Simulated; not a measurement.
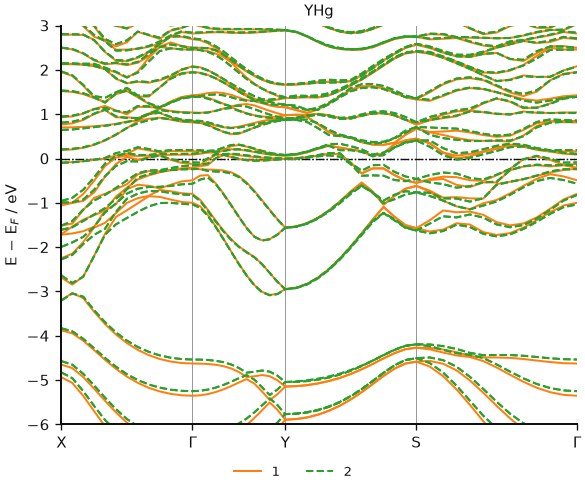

Band structures of a (110) slab cut from YHg (Pm-3m), ended by YHg planes, 8 atoms in the cell, by two methods on the same cell. Each is counted from its own Fermi level.

Q: Which curve is which? The methods: PBE, PBE+SOC.

A: 1 is PBE; 2 is PBE+SOC. PBE gives a metal and PBE+SOC gives a metal. Spin-orbit coupling splits levels that are degenerate without it.

Settings. PBE: DFT PBE, scalar-relativistic, plane waves, PAW, no spin polarisation, 9×7×1 k mesh, 420 eV cutoff. PBE+SOC: DFT PBE, spin-orbit coupling, plane waves, PAW, 9×7×1 k mesh, 420 eV cutoff, Gaussian smearing of 0.1 eV.

Of two timed runs behind this (inputs of 8 atoms), the shorter took 3 min of wall time and the longer 27 min, on 2 threads of Arm Neoverse V1. The hosts were shared, and the program was a development build.
